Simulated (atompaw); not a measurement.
Pr: pseudopotential generation

System: praseodymium (Pr, Z = 59), core [Xe], reference valence 4f2 5d1 6s2 6p0, valence charge 5.
Method: PAW (atompaw) potential, PBE, scalar-relativistic, made with atompaw 4.2.0.5.

Input file:
```
Pr 59
GGA-PBE scalarrelativistic loggrid 2001 logderivrange -2 5 176
6 6 5 4 0 0
6 1 0
5 2 1
4 3 2
0 0 0
c
c
c
c
c
v
c
c
c
c
v
c
c
v
v
3
3.00 2.85 2.85 2.00
y
0.45
n
y
0.6
n
y
4.65
n
y
2.65
n
custom rrkj vanderbiltortho sinc
4 0 troulliermartins
2.95
3.00
3.00
3.00
3.00
3.00
1.35
1.35
```

The lines that ask for output files, and the closing END, are left off the end of the input.

Hardware: 1 CPU thread, shared host.

Launched with:
```bash
atompaw < Pr.input > Pr.log
```

The program's output:
```
 Completed calculations for Pr (AE)

 Exchange-correlation type: GGA, Perdew-Burke-Ernzerhof

 Radial integration grid is logarithmic
 r0 =   1.1407368E-04 h =   6.7303470E-03   n =      2001 rmax =   8.0000000E+01

 Scalar relativistic calculation

 AEatom converged in  35 iterations
   nz     =  59.00
   delta  =       1.861870433301E-14

 All Electron Orbital energies:
  n  l      occupancy      energy
  1  0      2.0000000E+00 -3.0739684E+03
  2  0      2.0000000E+00 -4.9492713E+02
  3  0      2.0000000E+00 -1.0721605E+02
  4  0      2.0000000E+00 -2.1708507E+01
  5  0      2.0000000E+00 -3.0993116E+00
  6  0      2.0000000E+00 -2.7983099E-01
  2  1      6.0000000E+00 -4.4286802E+02
  3  1      6.0000000E+00 -9.0730794E+01
  4  1      6.0000000E+00 -1.6311578E+01
  5  1      6.0000000E+00 -1.7619635E+00
  6  1      0.0000000E+00 -9.8837805E-02
  3  2      1.0000000E+01 -6.7593037E+01
  4  2      1.0000000E+01 -8.5901940E+00
  5  2      1.0000000E+00 -2.2050766E-01
  4  3      2.0000000E+00 -4.5683495E-01

 Total energy
   Total                    :   -18474.57745968940799

 ---
 Completed calculations for Pr (SC)

 Exchange-correlation type: GGA, Perdew-Burke-Ernzerhof

 Radial integration grid is logarithmic
 r0 =   1.1407368E-04 h =   6.7303470E-03   n =      2001 rmax =   8.0000000E+01

 Scalar relativistic calculation

 SCatom converged in   4 iterations
   nz     =  59.00
   delta  =       4.075547507792E-15

 Valence Electron Orbital energies:
  n  l      occupancy      energy
   6  0      2.0000000E+00 -2.7983099E-01
   6  1      0.0000000E+00 -9.8837805E-02
   5  2      1.0000000E+00 -2.2050766E-01
   4  3      2.0000000E+00 -4.5683495E-01

 Total energy
   Total                    :   -18474.57745969677126
   Valence                  :     -434.52625067560234

 PAW parameters:
       lmax =            3
         rc =    3.0171456802732606
        irc =         1514
   rc_shape =    2.8589841735363035
    rc_vloc =    2.8589841735363035
    rc_core =    2.0011877565897813
   Vloc: Norm-conserving Troullier-Martins with l= 4;e=   0.0000E+00
   Projector type: RRKJ pseudization + Vanderbilt ortho.
   Sinc^2 compensation charge shape zeroed at   2.8590E+00

 Number of basis functions     8
 No.   n  nodes  l      Energy         Cp coeff         Occ
  1    6    5    0   -0.2798310E+00  0.4796944E+00  0.2000000E+01
  2  999    6    0    0.4500000E+00  0.9136806E+00  0.0000000E+00
  3    6    4    1   -0.9883780E-01  0.2526353E+01  0.0000000E+00
  4  999    5    1    0.6000000E+00  0.3104265E+01  0.0000000E+00
  5    5    2    2   -0.2205077E+00  0.3033784E+01  0.1000000E+01
  6  999    3    2    0.4650000E+01  0.1031720E+00  0.0000000E+00
  7    4    0    3   -0.4568350E+00 -0.5318863E+00  0.2000000E+01
  8  999    1    3    0.2650000E+01 -0.4533078E-01  0.0000000E+00

 Eigenvalues of overlap operator (in the basis of projectors):
    1       -5.58757017E-01
    2       -2.07108659E-02
    3        2.43044854E-01
    4        6.41396104E-01
    5        2.82869036E+00
    6        1.72466602E+01
    7        2.40482057E+01
    8        2.58201752E+01

The overlap operator has at least one negative eigenvalue!
It might be not positive definite...
Program is stopping.
This probably means that your projectors are too similar
or that your PAW basis is incomplete.
Advice: try to change your input parameters (f.i. : reference energies).
```

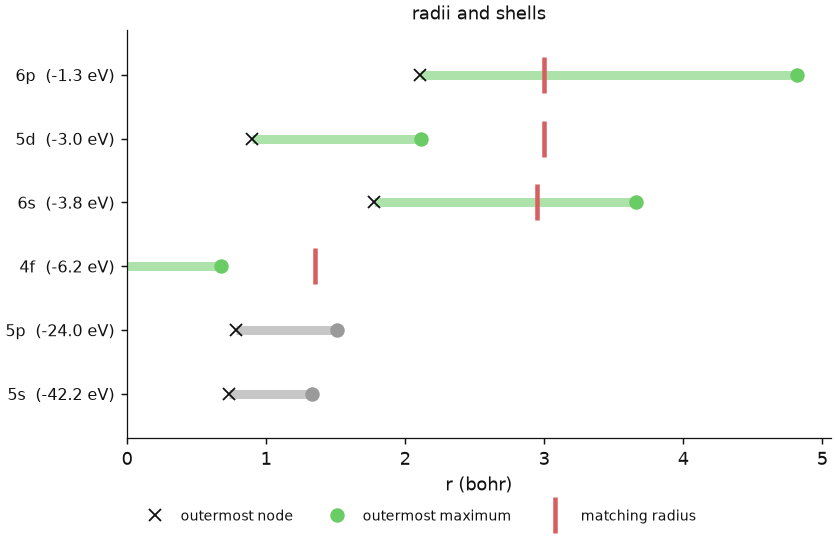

*Outer shells of the all-electron reference atom: each bar runs from the outermost node (or the nucleus) to the outermost maximum of u(r); the tick is the radius chosen for the pseudo-wave. Shells without a tick have no pseudo-wave of their own. Levels, nodes and maxima are from ld1.x, scalar-relativistic.*

- Radii against the shells: 4f: 1.35 bohr, outside the maximum; 6s: 2.95 bohr, between node and maximum; 5d: 3.00 bohr, outside the maximum; 6p: 3.00 bohr, between node and maximum.

What the run reported:

```
 quantity                value
  outcome  ended with an error
wall time                 11 s
```

What went wrong:

The generator stopped with the message “atompaw: The overlap operator has at least one negative eigenvalue!”. In words: the overlap operator built from these waves and projectors is not positive definite.
